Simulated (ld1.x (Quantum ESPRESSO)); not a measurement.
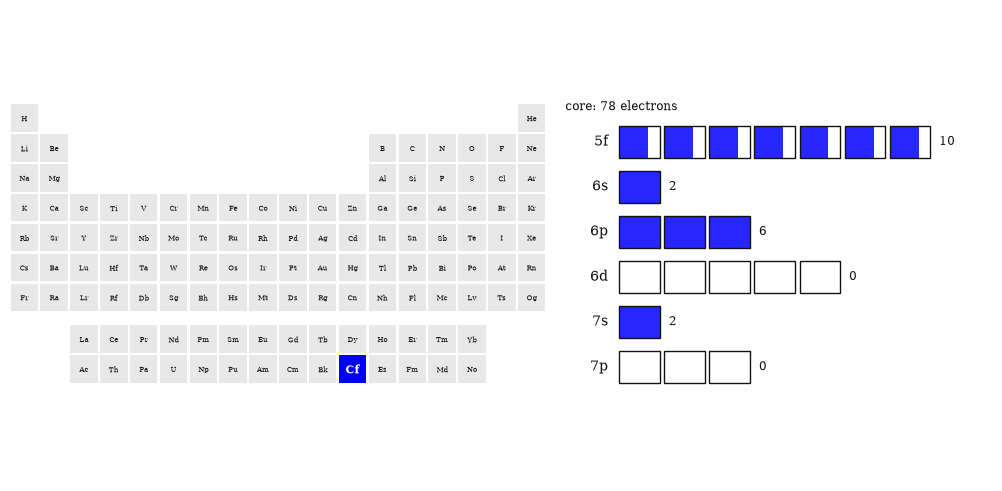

Left, the place of californium in the periodic table; right, the valence shells of the reference configuration: a box for each of the 2l + 1 orbitals, shaded by the share of the shell that is filled, with the electron count at the right.

# Pseudopotential generation: Cf (part 1 of 3)

Californium (Cf, Z = 98), core [Xe] 4f14 5d10, reference valence 5f10 6s2 6p6 6d0 7s2 7p0, valence charge 20. Computed at this level: PAW potential, PW91, fully relativistic, made with ld1.x (Quantum ESPRESSO) 7.5.

## Input
```
 &input
   title='Cf', zed=98., rel=2, dft='PW91', iswitch=3,
   config='[Rn] 5f10 6d0 7s2 7p0', rel_dist='average',
   nld=7, rlderiv=4.10, eminld=-6.0, emaxld=5.0, deld=0.02
 /
 &inputp
   pseudotype=3, lpaw=.true., tm=.true., lloc=-1, rcloc=1.20,
   nlcc=.true., new_core_ps=.true., rcore=0.80,
   which_augfun='BESSEL', rmatch_augfun=1.10,
   file_pseudopw='Cf.UPF', file_wfcaegen='ae.wfc', file_wfcncgen='nc.wfc', file_beta='beta', file_chi='chi', file_wfcusgen='us.wfc'
 /
8
6S  1  0   2.00   0.00  1.65  1.85  0.0
7S  2  0   2.00   0.00  1.65  1.85  0.0
6P  2  1   6.00   0.00  2.20  2.35  0.0
7P  3  1   0.00   0.00  2.20  2.35  0.0
6D  3  2   0.00   0.00  3.25  3.80  0.0
6D  3  2   0.00   1.25  3.25  3.80  0.0
5F  4  3  10.00   0.00  1.30  1.55  0.0
5F  4  3   0.00   0.05  1.30  1.55  0.0
 &test
   configts(1)='5f10 6s2 6p6 6d0 7s2 7p0'
 /
```

## Input of the test run
```
 &input
   title='Cf', zed=98., rel=2, dft='PW91', iswitch=2,
   config='[Rn] 5f10 6d0 7s2 7p0', rel_dist='average'
 /
 &test
   file_pseudo='Cf.UPF', nconf=8,
   configts(1)='5f10 6s2 6p6 6d0 7s2 7p0',
   configts(2)='5f10 6s2 6p6 6d0 7s1 7p0',
   configts(3)='5f10 6s2 6p6 6d0 7s0 7p0',
   configts(4)='5f9 6s2 6p6 6d0 7s0 7p0',
   configts(5)='5f10 6s2 6p6 6d0 7s0 7p1',
   configts(6)='5f10 6s2 6p6 6d1 7s1 7p0',
   configts(7)='5f8 6s2 6p6 6d0 7s0 7p0',
   configts(8)='5f10 6s2 6p6 6d0 7s1.5 7p0'
 /
```

Command:
```bash
ld1.x < Cf.in > Cf.out
```

## The program's output
```
     Program LD1 v.7.5
 classical turning point too close to mesh           7           0          -1
 classical turning point too close to mesh           7           1           1
 classical turning point too close to mesh           7           1          -2
     --------------------------- All-electron run ----------------------------

     Cf
     dirac relativistic calculation

     atomic number is 98.00
     dft =PW91   lsd =0 sic =0 latt =0  beta=0.20 tr2=1.0E-14
     Exchange-correlation= PW91
                           (   1   4   2   2   0   0   0)
     mesh =1297 r(mesh) = 100.99111 a.u. xmin = -7.00 dx = 0.01250
     1 Ry =  13.60569312 eV, c = 137.03599908

     n l j   nl                  e(Ry)          e(Ha)          e(eV)
     Spin orbit split results
     1 0 0.5 1S 1( 2.00)     -9956.3349     -4978.1674   -135462.8366
     2 0 0.5 2S 1( 2.00)     -1905.3221      -952.6610    -25923.2273
     2 1 0.5 2P 1( 2.00)     -1839.9639      -919.9820    -25033.9848
     2 1 1.5 2P 1( 4.00)     -1452.2947      -726.1474    -19759.4766
     3 0 0.5 3S 1( 2.00)      -490.3893      -245.1947     -6672.0868
     3 1 0.5 3P 1( 2.00)      -460.8553      -230.4276     -6270.2555
     3 1 1.5 3P 1( 4.00)      -370.0369      -185.0184     -5034.6078
     4 0 0.5 4S 1( 2.00)      -129.3702       -64.6851     -1760.1715
     4 1 0.5 4P 1( 2.00)      -115.8534       -57.9267     -1576.2661
     4 1 1.5 4P 1( 4.00)       -91.4270       -45.7135     -1243.9279
     3 2 1.5 3D 1( 4.00)      -324.8225      -162.4113     -4419.4359
     3 2 2.5 3D 1( 6.00)      -307.1369      -153.5685     -4178.8110
     5 0 0.5 5S 1( 2.00)       -29.4352       -14.7176      -400.4867
     5 1 0.5 5P 1( 2.00)       -23.9519       -11.9760      -325.8827
     5 1 1.5 5P 1( 4.00)       -17.7425        -8.8712      -241.3987
     4 2 1.5 4D 1( 4.00)       -70.4076       -35.2038      -957.9442
     4 2 2.5 4D 1( 6.00)       -66.0320       -33.0160      -898.4107
     6 0 0.5 6S 1( 2.00)        -4.1187        -2.0594       -56.0381
     5 2 1.5 5D 1( 4.00)        -9.8028        -4.9014      -133.3734
     5 2 2.5 5D 1( 6.00)        -8.8817        -4.4409      -120.8423
     4 3 2.5 4F 1( 6.00)       -38.3390       -19.1695      -521.6283
     4 3 3.5 4F 1( 8.00)       -37.1398       -18.5699      -505.3134
     6 1 0.5 6P 1( 2.00)        -2.5139        -1.2570       -34.2037
     6 1 1.5 6P 1( 4.00)        -1.5645        -0.7822       -21.2855
     5 3 2.5 5F 1( 4.29)        -0.3597        -0.1799        -4.8944
     5 3 3.5 5F 1( 5.71)        -0.2412        -0.1206        -3.2811
     6 2 1.5 6D 1( 0.00)        -0.0800        -0.0400        -1.0887
     6 2 2.5 6D 1( 0.00)        -0.0510        -0.0255        -0.6939
     7 0 0.5 7S 1( 2.00)        -0.2966        -0.1483        -4.0349
     7 1 0.5 7P 1( 0.00)        -0.0988        -0.0494        -1.3438
     7 1 1.5 7P 1( 0.00)        -0.0586        -0.0293        -0.7977
     Averaged results
     1 0     1S 1( 2.00)     -9956.3349     -4978.1674   -135462.8366
     2 0     2S 1( 2.00)     -1905.3221      -952.6610    -25923.2273
     2 1     2P 1( 6.00)     -1581.5178      -790.7589    -21517.6460
     3 0     3S 1( 2.00)      -490.3893      -245.1947     -6672.0868
     3 1     3P 1( 6.00)      -400.3097      -200.1548     -5446.4904
     4 0     4S 1( 2.00)      -129.3702       -64.6851     -1760.1715
     4 1     4P 1( 6.00)       -99.5691       -49.7846     -1354.7073
     3 2     3D 1(10.00)      -314.2112      -157.1056     -4275.0610
     5 0     5S 1( 2.00)       -29.4352       -14.7176      -400.4867
     5 1     5P 1( 6.00)       -19.8123        -9.9061      -269.5600
     4 2     4D 1(10.00)       -67.7822       -33.8911      -922.2241
     6 0     6S 1( 2.00)        -4.1187        -2.0594       -56.0381
     5 2     5D 1(10.00)        -9.2502        -4.6251      -125.8547
     4 3     4F 1(14.00)       -37.6538       -18.8269      -512.3055
     6 1     6P 1( 6.00)        -1.8809        -0.9405       -25.5916
     5 3     5F 1(10.00)        -0.2920        -0.1460        -3.9725
     6 2     6D 1( 0.00)        -0.0626        -0.0313        -0.8518
     7 0     7S 1( 2.00)        -0.2966        -0.1483        -4.0349
     7 1     7P 1( 0.00)        -0.0720        -0.0360        -0.9797

     final scf error:  6.2E-15 reached in  31 iterations

     Etot =  -66223.430801 Ry,  -33111.715400 Ha, -901015.677024 eV

     Ekin =   84599.221831 Ry,   42299.610916 Ha, 1151031.050679 eV
     Encl = -174203.647805 Ry,  -87101.823903 Ha,-2370161.372947 eV
     Eh   =   24465.806587 Ry,   12232.903294 Ha,  332874.256431 eV
     Exc  =   -1084.811413 Ry,    -542.405707 Ha,  -14759.611186 eV

     normalization and overlap integrals

     s(1S/1S) =  1.000000  <r> =   0.0124  <r2> =    0.0002  r(max) =   0.0072
     s(2S/2S) =  1.000000  <r> =   0.0511  <r2> =    0.0032  r(max) =   0.0435
     s(2P/2P) =  1.000000  <r> =   0.0410  <r2> =    0.0022  r(max) =   0.0314
     s(2P/2P) =  1.000000  <r> =   0.0521  <r2> =    0.0033  r(max) =   0.0404
     s(3S/3S) =  1.000000  <r> =   0.1334  <r2> =    0.0205  r(max) =   0.1243
     s(3P/3P) =  1.000000  <r> =   0.1249  <r2> =    0.0183  r(max) =   0.1153
     s(3P/3P) =  1.000000  <r> =   0.1448  <r2> =    0.0244  r(max) =   0.1340
     s(4S/4S) =  1.000000  <r> =   0.2884  <r2> =    0.0940  r(max) =   0.2767
     s(4P/4P) =  1.000000  <r> =   0.2858  <r2> =    0.0931  r(max) =   0.2732
     s(4P/4P) =  1.000000  <r> =   0.3240  <r2> =    0.1192  r(max) =   0.3096
     s(3D/3D) =  1.000000  <r> =   0.1244  <r2> =    0.0182  r(max) =   0.1031
     s(3D/3D) =  1.000000  <r> =   0.1301  <r2> =    0.0197  r(max) =   0.1070
     s(5S/5S) =  1.000000  <r> =   0.5894  <r2> =    0.3886  r(max) =   0.5641
     s(5P/5P) =  1.000000  <r> =   0.6088  <r2> =    0.4164  r(max) =   0.5784
     s(5P/5P) =  1.000000  <r> =   0.6896  <r2> =    0.5339  r(max) =   0.6473
     s(4D/4D) =  1.000000  <r> =   0.3183  <r2> =    0.1167  r(max) =   0.2945
     s(4D/4D) =  1.000000  <r> =   0.3293  <r2> =    0.1247  r(max) =   0.3058
     s(6S/6S) =  1.000000  <r> =   1.3042  <r2> =    1.9035  r(max) =   1.1943
     s(5D/5D) =  1.000000  <r> =   0.7580  <r2> =    0.6527  r(max) =   0.6890
     s(5D/5D) =  1.000000  <r> =   0.7859  <r2> =    0.7018  r(max) =   0.7154
     s(4F/4F) =  1.000000  <r> =   0.3132  <r2> =    0.1142  r(max) =   0.2567
     s(4F/4F) =  1.000000  <r> =   0.3185  <r2> =    0.1179  r(max) =   0.2599
     s(6P/6P) =  1.000000  <r> =   1.4605  <r2> =    2.4066  r(max) =   1.2873
     s(6P/6P) =  1.000000  <r> =   1.7440  <r2> =    3.4475  r(max) =   1.5144
     s(5F/5F) =  1.000000  <r> =   1.1809  <r2> =    1.7591  r(max) =   0.8629
     s(5F/5F) =  1.000000  <r> =   1.2359  <r2> =    1.9625  r(max) =   0.8847
     s(6D/6D) =  1.000000  <r> =   3.6482  <r2> =   17.0618  r(max) =   2.2877
     s(6D/6D) =  1.000000  <r> =   4.1971  <r2> =   22.8062  r(max) =   2.5283
     s(7S/7S) =  1.000000  <r> =   3.9265  <r2> =   17.5956  r(max) =   3.2872
     s(7P/7P) =  1.000000  <r> =   5.5273  <r2> =   35.4630  r(max) =   4.3821
     s(7P/7P) =  1.000000  <r> =   6.7204  <r2> =   52.0400  r(max) =   5.3523

     ------------------------ End of All-electron run ------------------------

     --------------------- Generating PAW atomic setup --------------------

      Generating local potential from pseudized AE potential:
      Matching radius rcloc =   1.2000

      Local pseudo, rcloc= 1.209 Estimated cut-off energy=    17.26 Ry

      Computing core charge for nlcc:

       r > 0.80 : true rho core
      Core charge pseudized with two Bessel functions
      Integrated core pseudo-charge :  30.28

     Fully relativistic calculation: |psi|^2

     Wfc 6S LC norm =  0.99962571 SC norm =  0.00037429 missing  0.00000000
     Speed at rcutus      0.637 a.u.,  v/c =  0.004647,  (v/c)^2 = -0.00002160

     Wfc 7S LC norm =  0.99996421 SC norm =  0.00003479 missing  0.00000100
     Speed at rcutus      0.311 a.u.,  v/c =  0.002270,  (v/c)^2 =  0.00000515

     Wfc 6P LC norm =  0.99970430 SC norm =  0.00029570 missing  0.00000000
     Speed at rcutus      0.374 a.u.,  v/c =  0.002728,  (v/c)^2 = -0.00000744

     Wfc 6P LC norm =  0.99979493 SC norm =  0.00020505 missing  0.00000002
     Speed at rcutus      0.149 a.u.,  v/c =  0.001089,  (v/c)^2 = -0.00000119

     Wfc 7P LC norm =  0.99998372 SC norm =  0.00001620 missing  0.00000008
     Speed at rcutus      0.245 a.u.,  v/c =  0.001787,  (v/c)^2 =  0.00000319

     Wfc 7P LC norm =  0.99998927 SC norm =  0.00000918 missing  0.00000155
     Speed at rcutus      0.069 a.u.,  v/c =  0.000507,  (v/c)^2 =  0.00000026

     Wfc 6D LC norm =  0.99995042 SC norm =  0.00004955 missing  0.00000003
     Speed at rcutus      0.280 a.u.,  v/c =  0.002046,  (v/c)^2 =  0.00000418

     Wfc 6D LC norm =  0.99996249 SC norm =  0.00003554 missing  0.00000196
     Speed at rcutus      0.292 a.u.,  v/c =  0.002129,  (v/c)^2 =  0.00000453

     Wfc 5F LC norm =  0.99954148 SC norm =  0.00045851 missing  0.00000000
     Speed at rcutus      1.267 a.u.,  v/c =  0.009248,  (v/c)^2 =  0.00008552

     Wfc 5F LC norm =  0.99956936 SC norm =  0.00043059 missing  0.00000005
     Speed at rcutus      1.315 a.u.,  v/c =  0.009598,  (v/c)^2 =  0.00009212
      Wfc-us  6S rcutus= 1.850  Estimated cut-off energy=    15.73 Ry
      Wfc-us  7S rcutus= 1.850  Estimated cut-off energy=    29.95 Ry
      Wfc-us  6P rcutus= 2.375  Estimated cut-off energy=    15.34 Ry
      Wfc-us  6P rcutus= 2.375  Estimated cut-off energy=    14.77 Ry
      Wfc-us  7P rcutus= 2.375  Estimated cut-off energy=    28.32 Ry
      Wfc-us  7P rcutus= 2.375  Estimated cut-off energy=    24.92 Ry
      Wfc-us  6D rcutus= 3.819  Estimated cut-off energy=     7.84 Ry
      Wfc-us  6D rcutus= 3.819  Estimated cut-off energy=     7.77 Ry
      Wfc-us  6D rcutus= 3.819  Estimated cut-off energy=     7.19 Ry
      Wfc-us  6D rcutus= 3.819  Estimated cut-off energy=     7.01 Ry
      Wfc-us  5F rcutus= 1.553  Estimated cut-off energy=    65.97 Ry
      Wfc-us  5F rcutus= 1.553  Estimated cut-off energy=    65.78 Ry
      Wfc-us  5F rcutus= 1.553  Estimated cut-off energy=    69.07 Ry
      Wfc-us  5F rcutus= 1.553  Estimated cut-off energy=    67.67 Ry

     Required augmentation: BESSEL   radius:    1.100000
     Suggested rho cutoff for augmentation: 125.94 Ry

     Estimated PAW energy =-1299.136607 Ryd

     The PAW screened D coefficients
    29.19259     9.49086     0.00000     0.00000     0.00000     0.00000
     0.00000     0.00000     0.00000     0.00000     0.00000     0.00000
     0.00000     0.00000
     9.49086     3.12940     0.00000     0.00000     0.00000     0.00000
     0.00000     0.00000     0.00000     0.00000     0.00000     0.00000
     0.00000     0.00000
     0.00000     0.00000     2.78916     0.00000     2.51606     0.00000
     0.00000     0.00000     0.00000     0.00000     0.00000     0.00000
     0.00000     0.00000
     0.00000     0.00000     0.00000     4.07802     0.00000     1.19638
     0.00000     0.00000     0.00000     0.00000     0.00000     0.00000
     0.00000     0.00000
     0.00000     0.00000     2.51606     0.00000     1.49143     0.00000
     0.00000     0.00000     0.00000     0.00000     0.00000     0.00000
     0.00000     0.00000
     0.00000     0.00000     0.00000     1.19638     0.00000     0.33586
     0.00000     0.00000     0.00000     0.00000     0.00000     0.00000
     0.00000     0.00000
     0.00000     0.00000     0.00000     0.00000     0.00000     0.00000
     0.01152     0.00000     0.05780     0.00000     0.00000     0.00000
     0.00000     0.00000
     0.00000     0.00000     0.00000     0.00000     0.00000     0.00000
     0.00000     0.03138     0.00000     0.06301     0.00000     0.00000
     0.00000     0.00000
     0.00000     0.00000     0.00000     0.00000     0.00000     0.00000
     0.05780     0.00000     0.21516     0.00000     0.00000     0.00000
     0.00000     0.00000
     0.00000     0.00000     0.00000     0.00000     0.00000     0.00000
     0.00000     0.06301     0.00000     0.22281     0.00000     0.00000
     0.00000     0.00000
     0.00000     0.00000     0.00000     0.00000     0.00000     0.00000
     0.00000     0.00000     0.00000     0.00000    -1.09880     0.00000
    -0.59375     0.00000
     0.00000     0.00000     0.00000     0.00000     0.00000     0.00000
     0.00000     0.00000     0.00000     0.00000     0.00000    -0.97629
     0.00000    -0.54151
     0.00000     0.00000     0.00000     0.00000     0.00000     0.00000
     0.00000     0.00000     0.00000     0.00000    -0.59375     0.00000
    -0.31748     0.00000
     0.00000     0.00000     0.00000     0.00000     0.00000     0.00000
     0.00000     0.00000     0.00000     0.00000     0.00000    -0.54151
     0.00000    -0.29866

     The PAW descreened D coefficients (US)
    -5.07276    -1.30850     0.00000     0.00000     0.00000     0.00000
     0.00000     0.00000     0.00000     0.00000     0.00000     0.00000
     0.00000     0.00000
    -1.30850    -0.38893     0.00000     0.00000     0.00000     0.00000
     0.00000     0.00000     0.00000     0.00000     0.00000     0.00000
     0.00000     0.00000
     0.00000     0.00000     6.92739     0.00000    -3.20829     0.00000
     0.00000     0.00000     0.00000     0.00000     0.00000     0.00000
     0.00000     0.00000
     0.00000     0.00000     0.00000    -1.46584     0.00000    -1.07817
     0.00000     0.00000     0.00000     0.00000     0.00000     0.00000
     0.00000     0.00000
     0.00000     0.00000    -3.20829     0.00000    -2.71560     0.00000
     0.00000     0.00000     0.00000     0.00000     0.00000     0.00000
     0.00000     0.00000
     0.00000     0.00000     0.00000    -1.07817     0.00000    -0.41746
     0.00000     0.00000     0.00000     0.00000     0.00000     0.00000
     0.00000     0.00000
     0.00000     0.00000     0.00000     0.00000     0.00000     0.00000
     7.40409     0.00000     7.96736     0.00000     0.00000     0.00000
     0.00000     0.00000
     0.00000     0.00000     0.00000     0.00000     0.00000     0.00000
     0.00000     4.93581     0.00000     6.74565     0.00000     0.00000
     0.00000     0.00000
     0.00000     0.00000     0.00000     0.00000     0.00000     0.00000
     7.96736     0.00000     5.86756     0.00000     0.00000     0.00000
     0.00000     0.00000
     0.00000     0.00000     0.00000     0.00000     0.00000     0.00000
     0.00000     6.74565     0.00000     6.31443     0.00000     0.00000
     0.00000     0.00000
     0.00000     0.00000     0.00000     0.00000     0.00000     0.00000
     0.00000     0.00000     0.00000     0.00000    11.51934     0.00000
     6.83679     0.00000
     0.00000     0.00000     0.00000     0.00000     0.00000     0.00000
     0.00000     0.00000     0.00000     0.00000     0.00000    10.59305
     0.00000     6.29318
     0.00000     0.00000     0.00000     0.00000     0.00000     0.00000
     0.00000     0.00000     0.00000     0.00000     6.83679     0.00000
     4.06201     0.00000
     0.00000     0.00000     0.00000     0.00000     0.00000     0.00000
     0.00000     0.00000     0.00000     0.00000     0.00000     6.29318
     0.00000     3.73824

     ------------------- End of pseudopotential generation -------------------

 classical turning point too close to mesh           7           0          -1
 classical turning point too close to mesh           7           1           1
 classical turning point too close to mesh           7           1          -2
```

(Continued in part 2.) Outcome of the run: generated.

Run time: the run behind this took 8 s on one thread (processor not recorded).
